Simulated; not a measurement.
**Nb$_{3}$B$_{4}$: geometry relaxation (part 1 of 2)**

Nb$_{3}$B$_{4}$ (P6/mmm, 7 atoms in the cell), computed with DFT PBE, scalar-relativistic, plane waves, PAW, spin-polarised.

The structure was made by a generator, so it may or may not be a known phase. Figures and captions count atoms from 1; the log counts them from 0 in places.

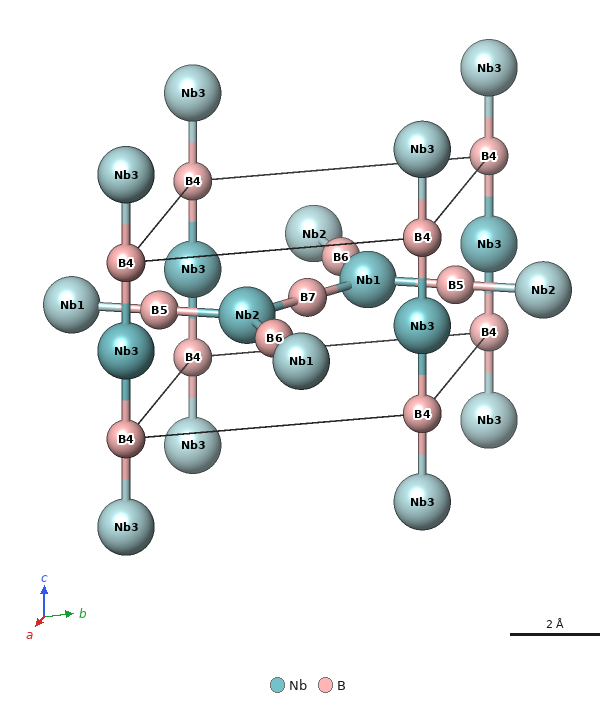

The input geometry (ball-and-stick view of the cell of the calculation, seen slightly off an axis; neighbours outside the cell are drawn fainter; atoms are numbered from 1 in the order of the input). An atom can appear more than once, as a periodic image. Near neighbours in the periodic cell (some may lie outside the picture): Nb has 3 B at 2.02 Å; Nb has 2 B at 2.06 Å; B has 2 Nb at 2.02 to 2.06 Å.

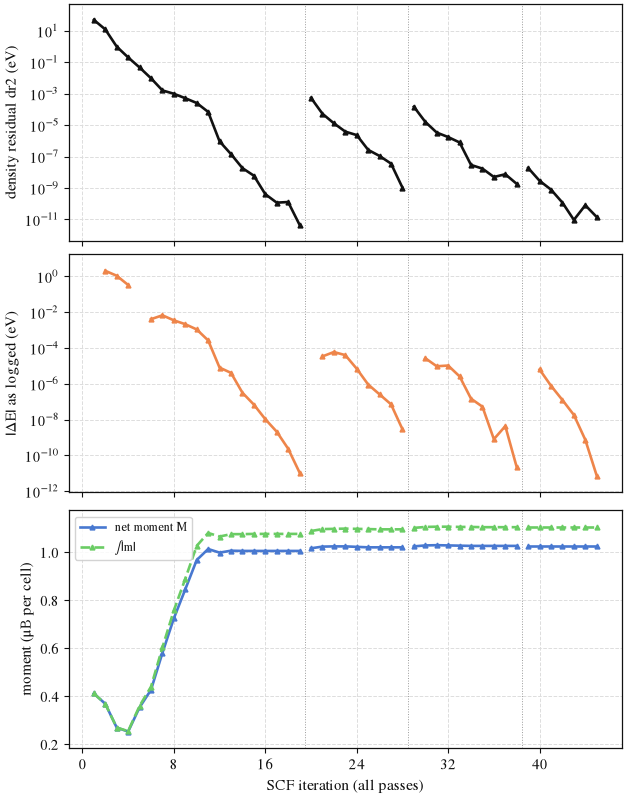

Convergence of the self-consistent field: density residual dr2, size of the energy change and magnetic moment against the SCF iteration. The dotted lines part the SCF passes of the relaxation: geometry steps, rejected trials and re-solves on a re-selected basis. The passes take 19, 9, 10 and 7 iterations. The net moment goes from 0.4 to 1.0 μB per cell.

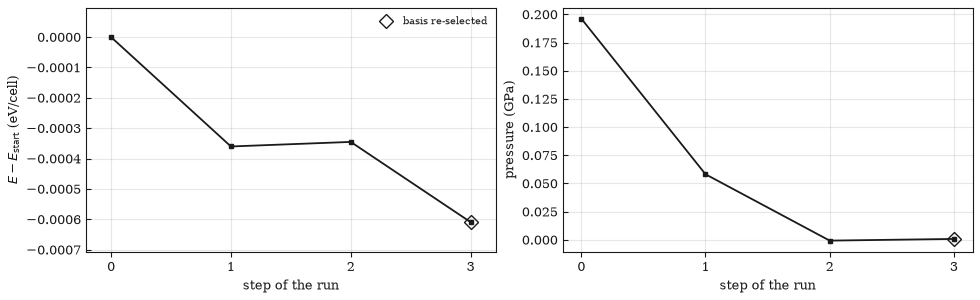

Progress of the relaxation, step by step (the first geometry is step 0 here and step 1 in the log). No atom moves by more than 0.005 Å relative to the cell. Cell: a = b 7.004 → 7.010 Å (+0.1 %), c 4.122 → 4.134 Å (+0.3 %). Volume +0.5 %. Among the contacts that change: Nb3–B4 2.061 → 2.067 Å. The space group stays P6/mmm (No. 191). The energy falls by 0.3 meV per cell of the calculation in 2 geometry steps. All forces vanish by symmetry, so only the cell relaxes. Pressure: 0.20 GPa at the start and 0.00 GPa at the end. A last SCF at the same geometry on a re-selected plane-wave basis shifts the energy by −0.3 meV per cell of the calculation. (Atoms are counted from 1 in the order of the input.)

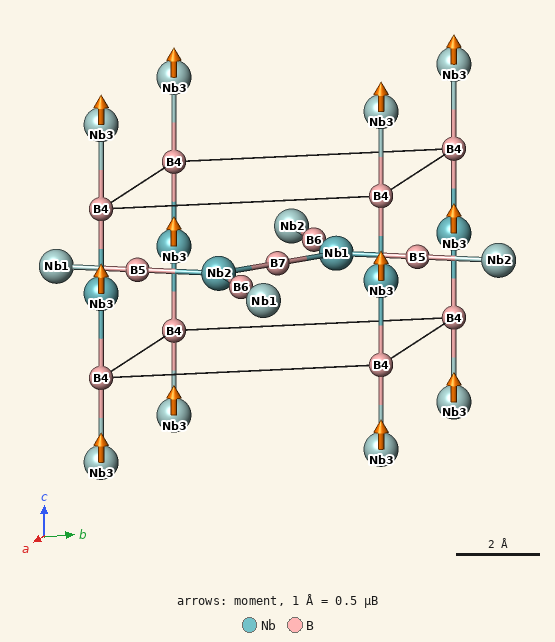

Magnetic moments of the sites as orange arrows (ball-and-stick view of the cell of the calculation, seen slightly off an axis; neighbours outside the cell are drawn fainter; atoms are numbered from 1 in the order of the input); small moments hardly show. The run is collinear, so the axis drawn is arbitrary. Site moments: Nb3 (0.37 μB). They are counted near the atoms and needn't add up to the moment of the cell.

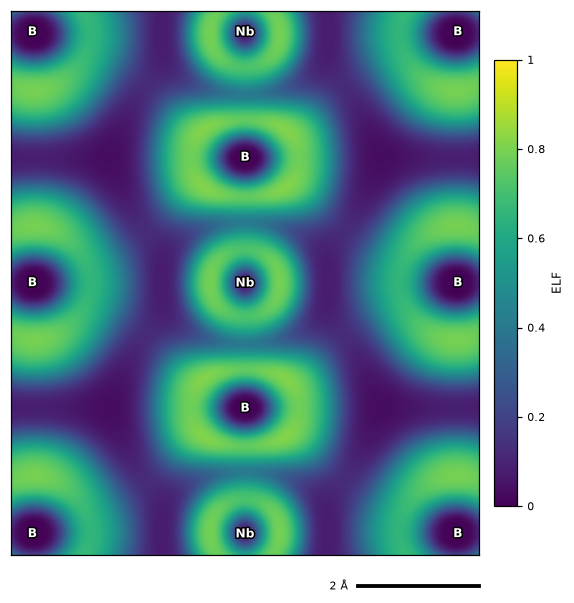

ELF on the (100) plane of the conventional cell. Nb–B (2.07 Å): the ELF peaks at about 0.75 in the valence shell of B, 0.6 Å from its nucleus, and drops to about 0.40 between the two atoms. The strong features right at Nb lie inside the PAW spheres (semicore, d or f shells) and say nothing about bonding. In a PAW calculation such maps are meaningful between the atoms, not at the nuclei.

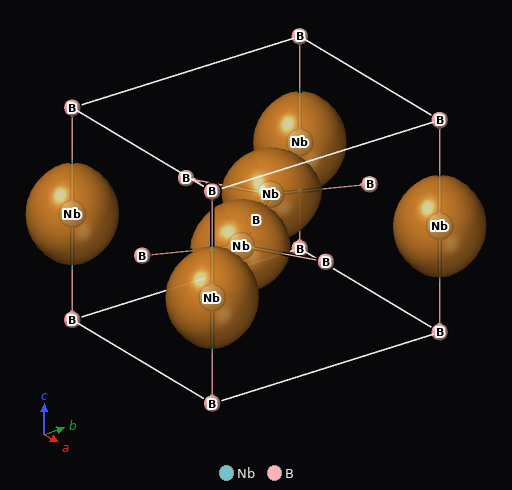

Isosurface of the valence electron density at 1 e/Å³ (orange), seen slightly off an axis. Sticks mark near contacts. The outline is the cell set on symmetry axes. At this value the density breaks into separate islands; it holds about 50 % of the electrons treated as valence (semicore included). It is pinched off along the Nb–B (2.02 Å) and Nb–B (2.07 Å) contacts. On the grid the lowest density along these lines, outside the cores, is 0.87 e/Å³ (Nb–B, 2.02 Å) and 0.75 e/Å³ (Nb–B, 2.07 Å).

The input and output of the run follow.

**The input**
```yaml
crystal:
  lattice:
    - [7.0040307075, 0.0, 0.0]
    - [-3.5020153537, 6.0656685215, 0.0]
    - [0.0, 0.0, 4.1216781654]
  atoms:
    - { symbol: Nb, position: [0.3333333333, 0.6666666667, 0.5], spin: 0.12 }
    - { symbol: Nb, position: [0.6666666667, 0.3333333333, 0.5], spin: 0.12 }
    - { symbol: Nb, position: [0.0, 0.0, 0.5], spin: 0.31 }
    - { symbol: B, position: [0.0, 0.0, 0.0], spin: 0.13 }
    - { symbol: B, position: [0.5, 0.0, 0.5] }
    - { symbol: B, position: [0.0, 0.5, 0.5] }
    - { symbol: B, position: [0.5, 0.5, 0.5] }
basis:
  ecutwfc: 420
kpoints:
  mp_grid: { grid: [6, 6, 10] }
hamiltonian:
  xc: pbe
scf:
  occupations: { method: gaussian, width: 0.1 }
output:
  forces: true
  stress: true
  eigenvalues: true
  populations: true
  write_density: true
  write_potential: true
  elf: true
  volumetric_format: npy
magnetization:
  spin_polarized: true
relax:
  adjacent_minimum: "off"
  f_tol: 0.01
  max_steps: 80
  cell: { stress_tol: 0.05 }
```

Command:
```bash
dft run input.yaml --threads 1 --pin off --max-ram 2560MiB --backend cpu --events-out ev --progress --plain --runs-dir out
```

**Output**
```
Engine: dft, x86_64-unknown-linux-gnu
Pseudopotentials: kind: paw
Pseudopotential: Nb, paw, valence charge 13, recommended cutoff 420 eV (normal), Nb.paw
Pseudopotential: B, paw, valence charge 3, recommended cutoff 420 eV (normal), B.paw
Functional definition: PBE
  parameter kappa = 0.804
  parameter beta = 0.06672455060314922
  exchange = pbe_x(kappa = kappa, mu = beta*pi^2/3)
  correlation = pbe_c(beta = beta)
Crystal: 7 atoms, lattice volume = 175.106 Å³
Basis set: ecut = 420 eV, 3415 PW (Γ), exchange–correlation on 96×96×60 points (8 copies of the dense FFT grid, shifted against one another)
Bands: 33, of which v1, the nominal top of the filled ones, is band 26 counted from 1 (25 counted from 0)
Symmetry: 24 space group operations
Space group: P6/mmm (ITA 191), of the structure as read, at distance tolerance 5.6e-5 Å
Magnetic group: BNS 191.233 (UNI 1463), of the structure as read, at distance tolerance 5.6e-5 Å
k-points: 42 of 360
Non-local potential: Nb, projectors of the file, l = 0: 3, l = 1: 2, l = 2: 2, l = 3: 1
Non-local potential: B, projectors of the file, l = 0: 2, l = 1: 2, l = 2: 1
PAW form: soft (Blöchl's): semilocal exchange-correlation on the pseudo side does not see the compensation charge
PAW one-centre angular grid: Nb, 590 points (default); XC on 64 Gauss nodes
PAW one-centre angular grid: B, 110 points (default); XC on 64 Gauss nodes
Initial density: superposition of atomic densities (chi_scale 0.1, normalization cell)
Starting moments: Σ|m| = 0.68 μB on 4 of 7 sites
Initial wavefunctions: pseudopotential atomic-orbital guess
Functional: x = pbe(κ = 0.804, μ = 0.2195149727645171), c = pbe(β = 0.06672455060314922)
SCF iter   1: F=—  HF=-14265.238317 eV  |F-HF|=—  |Δ(HF+E_count)|=         —  Δρ=5.95e-2 (↑5.95e-2 ↓5.62e-2)  dr2=4.96e1  dr2_m=9.04e-3  M=0.411 μB ∫|m|=0.411 μB  β_m=0.30  ethr=3.10e-3  ⟨swp⟩=5.7  Hψ=10879  notcnv=0
Mixer restart at iter 1: flushing history
preconditioner: auto → Kerker (q_TF=auto, 2.221 Å⁻¹)  [metal: Δε(μ)=0.003 eV  Ē_g=4.332 eV  σ=0.100 eV  W_gap=0.02  n_scr=32 (ndim 8)  ℏωp=14.6 eV  f_vac=0.000  D(μ)=7.28/eV (n_scr^D=68)]
spin=Collinear: Kerker preconditioning applied to the charge; magnetization (m = ρ↑ − ρ↓) channel mixes plain (no charge-response kernel on spin).
SCF iter   2: F=—  HF=-14263.200729 eV  |F-HF|=—  |Δ(HF+E_count)|=    2.04e0  Δρ=3.10e-2 (↑3.10e-2 ↓3.05e-2)  dr2=1.23e1  dr2_m=3.68e-3  M=0.368 μB ∫|m|=0.368 μB  β_m=0.44  ethr=3.10e-3  ⟨swp⟩=3.0  Hψ=6193  notcnv=0  defer=136
SCF iter   3: F=—  HF=-14262.120722 eV  |F-HF|=—  |Δ(HF+E_count)|=    1.08e0  Δρ=1.06e-2 (↑9.83e-3 ↓1.06e-2)  dr2=9.91e-1  dr2_m=1.53e-3  M=0.269 μB ∫|m|=0.269 μB  β_m=0.67  ethr=3.10e-3  ⟨swp⟩=3.5  Hψ=6631  notcnv=0  defer=135
SCF iter   4: F=—  HF=-14262.450443 eV  |F-HF|=—  |Δ(HF+E_count)|=   3.30e-1  Δρ=3.51e-3 (↑3.28e-3 ↓3.51e-3)  dr2=2.04e-1  dr2_m=2.60e-4  M=0.252 μB ∫|m|=0.254 μB  β_m=0.67  ethr=1.94e-3  ⟨swp⟩=3.1  Hψ=5330  notcnv=0  defer=103
SCF iter   5: F=—  HF=-14262.443753 eV  |F-HF|=—  |Δ(HF+E_count)|=         —  Δρ=2.14e-3 (↑2.07e-3 ↓2.14e-3)  dr2=4.67e-2  dr2_m=2.11e-3  M=0.353 μB ∫|m|=0.359 μB  β_m=0.67  ethr=4.00e-4  ⟨swp⟩=1.8  Hψ=3292  notcnv=0  defer=88
Mixer restart at iter 5: flushing history
SCF iter   6: F=—  HF=-14262.447798 eV  |F-HF|=—  |Δ(HF+E_count)|=   4.04e-3  Δρ=1.41e-3 (↑1.30e-3 ↓1.41e-3)  dr2=9.59e-3  dr2_m=1.89e-3  M=0.426 μB ∫|m|=0.439 μB  β_m=0.84  ethr=9.16e-5  ⟨swp⟩=1.9  Hψ=3508  notcnv=0  defer=87
SCF iter   7: F=—  HF=-14262.454468 eV  |F-HF|=—  |Δ(HF+E_count)|=   6.67e-3  Δρ=1.37e-3 (↑1.37e-3 ↓1.09e-3)  dr2=1.62e-3  dr2_m=2.27e-3  M=0.580 μB ∫|m|=0.603 μB  β_m=0.92  ethr=1.88e-5  ⟨swp⟩=2.2  Hψ=4380  notcnv=0  defer=85
SCF iter   8: F=—  HF=-14262.457962 eV  |F-HF|=—  |Δ(HF+E_count)|=   3.49e-3  Δρ=1.28e-3 (↑1.28e-3 ↓9.67e-4)  dr2=9.90e-4  dr2_m=1.95e-3  M=0.724 μB ∫|m|=0.757 μB  β_m=0.63  ethr=3.18e-6  ⟨swp⟩=2.3  Hψ=5047  notcnv=0  defer=87
SCF iter   9: F=—  HF=-14262.460085 eV  |F-HF|=—  |Δ(HF+E_count)|=   2.12e-3  Δρ=9.09e-4 (↑9.09e-4 ↓6.53e-4)  dr2=5.16e-4  dr2_m=9.39e-4  M=0.845 μB ∫|m|=0.889 μB  β_m=0.59  ethr=1.94e-6  ⟨swp⟩=2.4  Hψ=5195  notcnv=0  defer=89
SCF iter  10: F=—  HF=-14262.461161 eV  |F-HF|=—  |Δ(HF+E_count)|=   1.08e-3  Δρ=2.49e-4 (↑2.02e-4 ↓2.49e-4)  dr2=2.56e-4  dr2_m=5.71e-5  M=0.967 μB ∫|m|=1.026 μB  β_m=0.97  ethr=1.01e-6  ⟨swp⟩=2.5  Hψ=5439  notcnv=0  defer=89
SCF iter  11: F=—  HF=-14262.461425 eV  |F-HF|=—  |Δ(HF+E_count)|=   2.64e-4  Δρ=9.88e-5 (↑9.88e-5 ↓9.65e-5)  dr2=6.95e-5  dr2_m=1.01e-5  M=1.013 μB ∫|m|=1.080 μB  β_m=0.96  ethr=5.01e-7  ⟨swp⟩=2.5  Hψ=5137  notcnv=0  defer=90
SCF iter  12: F=—  HF=-14262.461417 eV  |F-HF|=—  |Δ(HF+E_count)|=   7.97e-6  Δρ=5.96e-5 (↑5.94e-5 ↓5.96e-5)  dr2=9.28e-7  dr2_m=5.45e-6  M=0.998 μB ∫|m|=1.065 μB  β_m=0.94  ethr=1.36e-7  ⟨swp⟩=2.1  Hψ=4505  notcnv=0  defer=89
SCF iter  13: F=—  HF=-14262.461421 eV  |F-HF|=—  |Δ(HF+E_count)|=   4.05e-6  Δρ=9.73e-6 (↑9.73e-6 ↓7.41e-6)  dr2=1.43e-7  dr2_m=9.28e-8  M=1.006 μB ∫|m|=1.075 μB  β_m=0.97  ethr=1.82e-9  ⟨swp⟩=3.2  Hψ=6545  notcnv=0  defer=89
SCF iter  14: F=—  HF=-14262.461421 eV  |F-HF|=—  |Δ(HF+E_count)|=   3.15e-7  Δρ=4.13e-6 (↑4.13e-6 ↓3.29e-6)  dr2=1.84e-8  dr2_m=1.97e-8  M=1.005 μB ∫|m|=1.075 μB  β_m=0.99  ethr=2.81e-10  ⟨swp⟩=2.5  Hψ=5141  notcnv=0  defer=89
SCF iter  15: F=—  HF=-14262.461421 eV  |F-HF|=—  |Δ(HF+E_count)|=   6.85e-8  Δρ=1.97e-6 (↑1.97e-6 ↓1.67e-6)  dr2=6.07e-9  dr2_m=5.04e-9  M=1.005 μB ∫|m|=1.076 μB  β_m=0.99  ethr=3.61e-11  ⟨swp⟩=3.0  Hψ=5567  notcnv=0  defer=89
SCF iter  16: F=—  HF=-14262.461421 eV  |F-HF|=—  |Δ(HF+E_count)|=   1.05e-8  Δρ=5.96e-7 (↑5.96e-7 ↓4.84e-7)  dr2=4.05e-10  dr2_m=4.19e-10  M=1.005 μB ∫|m|=1.076 μB  β_m=1.00  ethr=1.19e-11  ⟨swp⟩=2.5  Hψ=5075  notcnv=0  defer=89
iter 17 did not close the SCF: its close was put off until two iterations running show no level that it waits for move by more than its bar (scf_convergence_deferred on its scf_iter line)
SCF iter  17: F=-14262.461421 eV  HF=-14262.461421 eV  |F-HF|=1.27e-11  |Δ(HF+E_count)|=   2.10e-9  Δρ=1.68e-7 (↑1.41e-7 ↓1.68e-7)  dr2=1.17e-10  dr2_m=2.79e-11  M=1.005 μB ∫|m|=1.076 μB  β_m=1.00  ethr=1.00e-12  ⟨swp⟩=12.4  Hψ=17449  notcnv=0
iter 18 did not close the SCF: its close was put off until two iterations running show no level that it waits for move by more than its bar (scf_convergence_deferred on its scf_iter line)
SCF iter  18: F=-14262.461421 eV  HF=-14262.461421 eV  |F-HF|=1.02e-10  |Δ(HF+E_count)|=  2.35e-10  Δρ=9.45e-8 (↑9.45e-8 ↓4.49e-8)  dr2=1.28e-10  dr2_m=2.80e-12  M=1.005 μB ∫|m|=1.076 μB  β_m=1.00  ethr=1.00e-12  ⟨swp⟩=5.0  Hψ=13478  notcnv=0
SCF iter  19: F=-14262.461421 eV  HF=-14262.461421 eV  |F-HF|=3.64e-12  |Δ(HF+E_count)|=  1.09e-11  Δρ=1.73e-8 (↑1.73e-8 ↓1.58e-8)  dr2=4.54e-12  dr2_m=2.21e-13  M=1.005 μB ∫|m|=1.076 μB  ethr=1.00e-12  ⟨swp⟩=5.0  Hψ=11799  notcnv=0
SCF 1 converged in 19 iterations: F = -14262.461421 eV  dr2 = 4.54e-12
  greatest PAW one-centre occupation: 0.998 electrons in one spin orbital (limit 2), on the Nb atom at site 1 (counted from 0), in its partial waves of l = 0
relax step   1: F+E_penalty+E_count = -14262.46142100 eV  Δ(F+E_penalty+E_count) = +0.000e0 eV  max|allowed force component| = 9.169e-18 eV/Å  Δτ_max = 0.0000 Å  P = +0.196 GPa  Ω = 175.106 Å³  (19 SCF iters, accepted)
Crystal: 7 atoms, lattice volume = 175.663 Å³
Basis set: ecut = 420 eV, 3427 PW (Γ), exchange–correlation on 96×96×60 points (8 copies of the dense FFT grid, shifted against one another)
Initial density: handed on by an earlier stage of this run
Starting moments: Σ|m| = 0.68 μB on 4 of 7 sites; this step starts from the density that it was given
Initial wavefunctions: those handed on with the density
iter 1 solved again at ethr=1.07e-6 eV; its pass at ethr=3.10e-3 eV (dr2=5.45e-4 eV) is discarded
```

The PBE cell relaxation behind this (7 atoms in its input) took 6.4 min of wall time on one thread of Intel Xeon at 2.5 GHz (Skylake/Cascade Lake), with a peak memory of 0.72 GiB. The host was shared, so the time is rough. The program was a development build.
